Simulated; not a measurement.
Run report: SnCl2F2, frequency calculation

SnCl2F2, SMILES [F][Sn]([F])([Cl])[Cl], computed with PBE/def2-SVP, RKS, core potentials def2-SVP.

The geometry was optimised with PBE/def2-SVP. Figures and captions count atoms from 1; the log counts them from 0 in places.

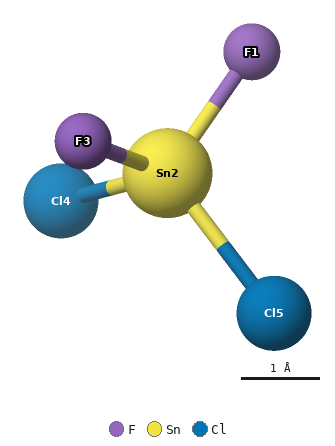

*The input geometry (ball-and-stick view, seen at an oblique angle; atoms are numbered from 1 in the order of the input). Sticks mark near contacts.*

Bond lengths as drawn: Cl–Sn 2.33 Å and F–Sn 1.94 Å.

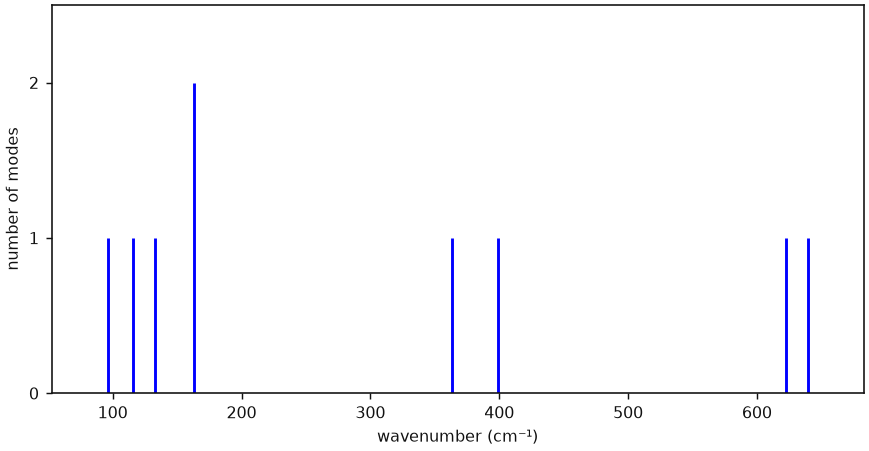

*Harmonic vibrational wavenumbers from the force constants; neighbouring modes closer than 3 cm⁻¹ are counted in one stick.*

9 modes from 96 to 639 cm⁻¹, none imaginary.

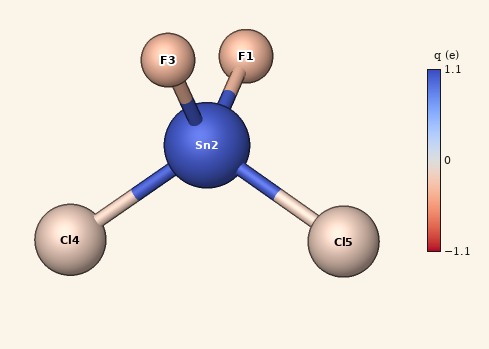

*Mulliken charges, as the colour of each atom (ball-and-stick view, seen at a tilt; atoms are numbered from 1 in the order of the input; Mulliken charges depend strongly on the basis).*

By element: F −0.34, Sn +1.02 and Cl −0.17 e.

The input that produced these results follows, with the program's output.

Input file
```yaml
crystal:
  periodic: [false, false, false]
  atoms:
    - {symbol: F, position_ang: [-0.141059, -0.326449, 1.925046]}
    - {symbol: Sn, position_ang: [0.035619, -0.040668, 0.017587]}
    - {symbol: F, position_ang: [1.551498, -1.110162, -0.538815]}
    - {symbol: Cl, position_ang: [-1.884146, -0.804687, -1.058182]}
    - {symbol: Cl, position_ang: [0.487988, 2.208365, -0.387037]}
basis:
  gaussian:
    orbitals: def2-SVP
hamiltonian:
  xc: {name: PBE}
phonons:
  temperatures: {t_min: 298.15, t_max: 298.15, t_step: 1}
```

Command:
```bash
dft run input.yaml --threads 1 --pin off --max-ram 3480MiB --events-out events.jsonl --progress --plain --runs-dir runs
```

What the program printed
```
Functional definition: PBE
  name "PBE"
  parameter kappa = 0.804
  parameter beta = 0.06672455060314922
  exchange = pbe_x(kappa = kappa, mu = beta*pi^2/3)
  correlation = pbe_c(beta = beta)
977 factors; their error is unknown
mean field evaluation 1: about -36281.6089 eV, gradient 5.2e1 eV
mean field evaluation 2: about -36233.6862 eV, gradient 1.7e2 eV
mean field evaluation 4: about -36286.0707 eV, gradient 1.2e1 eV
mean field evaluation 8: about -36286.3988 eV, gradient 6.0e-2 eV
mean field evaluation 16: about -36286.3988 eV, gradient 3.2e-5 eV
mean field -36286.39876559 eV, -1333.5005588310 hartree, gradient 3.2e-5 eV, S^2 0.000000; 0 other end points of the search recorded, 0 dependent functions left out
the calculation of the forces begins
reference -36286.39880317 eV, -1333.5005602120 hartree; 37, 37 occupied and 53, 53 virtual orbitals, 977 factors
these checks for a lower state are left out or cut short: stability, starts, cluster_reference, orbital_swaps, neighbouring_geometries, increment
977 factors; their error is unknown
mean field -36286.39876226 eV, -1333.5005587085 hartree, gradient 9.8e-7 eV, S^2 0.000000; 0 other end points of the search recorded, 0 dependent functions left out
the calculation of the forces begins
reference -36286.39879983 eV, -1333.5005600894 hartree; 37, 37 occupied and 53, 53 virtual orbitals, 977 factors
these checks for a lower state are left out or cut short: stability, starts, cluster_reference, orbital_swaps, neighbouring_geometries, increment
977 factors; their error is unknown
mean field -36286.39876302 eV, -1333.5005587367 hartree, gradient 1.2e-6 eV, S^2 0.000000; 0 other end points of the search recorded, 0 dependent functions left out
the calculation of the forces begins
reference -36286.39880061 eV, -1333.5005601178 hartree; 37, 37 occupied and 53, 53 virtual orbitals, 977 factors
these checks for a lower state are left out or cut short: stability, starts, cluster_reference, orbital_swaps, neighbouring_geometries, increment
977 factors; their error is unknown
mean field evaluation 32: about -36286.3987 eV, gradient 1.3e-1 eV
mean field -36286.39872662 eV, -1333.5005573988 hartree, gradient 7.5e-7 eV, S^2 0.000000; 0 other end points of the search recorded, 0 dependent functions left out
the calculation of the forces begins
reference -36286.39876420 eV, -1333.5005587799 hartree; 37, 37 occupied and 53, 53 virtual orbitals, 977 factors
these checks for a lower state are left out or cut short: stability, starts, cluster_reference, orbital_swaps, neighbouring_geometries, increment
977 factors; their error is unknown
mean field -36286.39872664 eV, -1333.5005573995 hartree, gradient 1.7e-6 eV, S^2 0.000000; 0 other end points of the search recorded, 0 dependent functions left out
the calculation of the forces begins
reference -36286.39876421 eV, -1333.5005587804 hartree; 37, 37 occupied and 53, 53 virtual orbitals, 977 factors
these checks for a lower state are left out or cut short: stability, starts, cluster_reference, orbital_swaps, neighbouring_geometries, increment
977 factors; their error is unknown
mean field -36286.39867824 eV, -1333.5005556207 hartree, gradient 2.0e-6 eV, S^2 0.000000; 0 other end points of the search recorded, 0 dependent functions left out
the calculation of the forces begins
reference -36286.39871582 eV, -1333.5005570019 hartree; 37, 37 occupied and 53, 53 virtual orbitals, 977 factors
these checks for a lower state are left out or cut short: stability, starts, cluster_reference, orbital_swaps, neighbouring_geometries, increment
977 factors; their error is unknown
mean field -36286.39867746 eV, -1333.5005555921 hartree, gradient 1.3e-6 eV, S^2 0.000000; 0 other end points of the search recorded, 0 dependent functions left out
the calculation of the forces begins
reference -36286.39871503 eV, -1333.5005569729 hartree; 37, 37 occupied and 53, 53 virtual orbitals, 977 factors
these checks for a lower state are left out or cut short: stability, starts, cluster_reference, orbital_swaps, neighbouring_geometries, increment
977 factors; their error is unknown
mean field -36286.39872411 eV, -1333.5005573067 hartree, gradient 1.5e-6 eV, S^2 0.000000; 0 other end points of the search recorded, 0 dependent functions left out
the calculation of the forces begins
reference -36286.39876169 eV, -1333.5005586878 hartree; 37, 37 occupied and 53, 53 virtual orbitals, 977 factors
these checks for a lower state are left out or cut short: stability, starts, cluster_reference, orbital_swaps, neighbouring_geometries, increment
977 factors; their error is unknown
mean field evaluation 64: about -36286.3987 eV, gradient 2.8e-5 eV
mean field -36286.39872456 eV, -1333.5005573233 hartree, gradient 6.7e-7 eV, S^2 0.000000; 0 other end points of the search recorded, 0 dependent functions left out
the calculation of the forces begins
reference -36286.39876214 eV, -1333.5005587043 hartree; 37, 37 occupied and 53, 53 virtual orbitals, 977 factors
these checks for a lower state are left out or cut short: stability, starts, cluster_reference, orbital_swaps, neighbouring_geometries, increment
977 factors; their error is unknown
mean field -36286.39876094 eV, -1333.5005586600 hartree, gradient 2.2e-6 eV, S^2 0.000000; 0 other end points of the search recorded, 0 dependent functions left out
the calculation of the forces begins
reference -36286.39879852 eV, -1333.5005600411 hartree; 37, 37 occupied and 53, 53 virtual orbitals, 977 factors
these checks for a lower state are left out or cut short: stability, starts, cluster_reference, orbital_swaps, neighbouring_geometries, increment
977 factors; their error is unknown
mean field -36286.39876116 eV, -1333.5005586680 hartree, gradient 2.9e-6 eV, S^2 0.000000; 0 other end points of the search recorded, 0 dependent functions left out
the calculation of the forces begins
reference -36286.39879874 eV, -1333.5005600490 hartree; 37, 37 occupied and 53, 53 virtual orbitals, 977 factors
Total energy: -36286.39880317 eV, -1333.5005602120 hartree
Atom 0 at    -0.141059    -0.326449     1.925046 Å, force    -0.000113     0.000101    -0.000053 eV/Å
Atom 1 at     0.035619    -0.040668     0.017587 Å, force     0.000162    -0.000164     0.000164 eV/Å
Atom 2 at     1.551498    -1.110162    -0.538815 Å, force    -0.000064     0.000078    -0.000126 eV/Å
Atom 3 at    -1.884146    -0.804687    -1.058182 Å, force    -0.000033    -0.000059    -0.000004 eV/Å
Atom 4 at     0.487988     2.208365    -0.387037 Å, force     0.000048     0.000044     0.000019 eV/Å
Dipole moment:    -0.152093     0.153919    -0.153440 e Å
Vibrations: 96.02 115.84 132.66 162.52 163.24 363.30 398.80 622.85 639.32 cm⁻¹, zero-point energy 0.167040 eV
```

Results in brief

```json
{"quantity": "outcome", "value": "converged"}
{"quantity": "total energy", "value": "−1333.500560 hartree"}
{"quantity": "basis functions", "value": "90"}
{"quantity": "largest force", "value": "0.000 eV/Å"}
{"quantity": "zero-point energy", "value": "0.006139 hartree"}
{"quantity": "dipole moment", "value": "1.27 D"}
{"quantity": "wavenumbers, lowest and highest", "value": "96 and 639 cm⁻¹"}
{"quantity": "hardware", "value": "1 thread of Arm Neoverse V2, 24 GiB of memory available, shared host"}
{"quantity": "wall time", "value": "16 s"}
{"quantity": "peak memory", "value": "0.13 GiB"}
```
